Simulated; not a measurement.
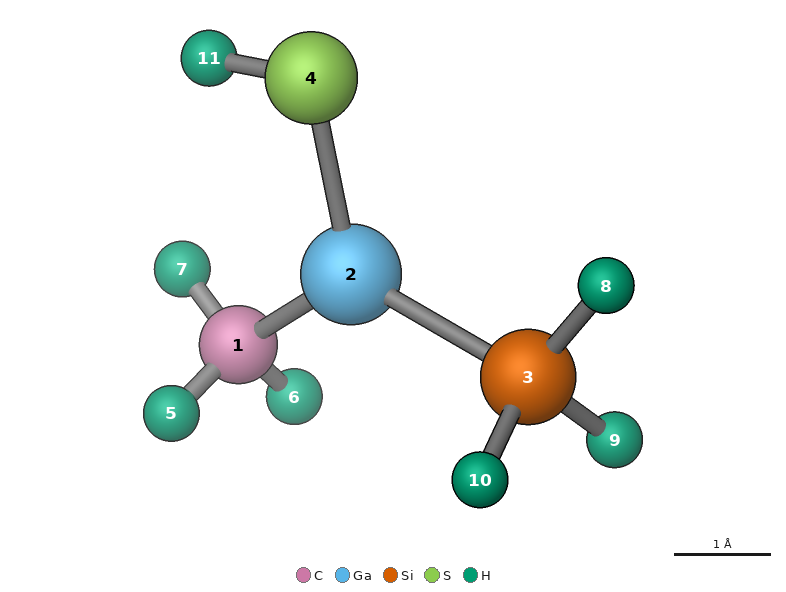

Orthographic view. Distant atoms are faded towards the background colour. The geometry was computed by an optimisation with PBE-D4/def2-SVP. No frequency run is at hand to confirm it as a minimum.

Write a Z-matrix (Å, degrees) in the order of the atom numbers, with these reference atoms: 2 to 1; 3 to 2, 1; 4 to 2, 1, 3; 5 to 1, 2, 4; 6 to 1, 5, 2; 7 to 1, 6, 5; 8 to 3, 2, 1; 9 to 3, 8, 2; 10 to 3, 8, 9; 11 to 4, 2, 1.

```
C  
Ga   1   1.980
Si   2   2.415   1   128.0
S    2   2.234   1   117.9   3  -178.3
H    1   1.110   2   109.1   4  -103.3
H    1   1.109   5   107.6   2   120.3
H    1   1.108   6   109.0   5  -117.5
H    3   1.506   2   112.4   1   169.0
H    3   1.509   8   108.3   2   123.0
H    3   1.508   8   108.0   9   115.8
H    4   1.363   2    95.2   1    -0.2
```

The run behind this (11 atoms in its input) took 16 s (wall time) on 4 threads of Arm Neoverse V2. The host was shared with other jobs. The program was a development build.
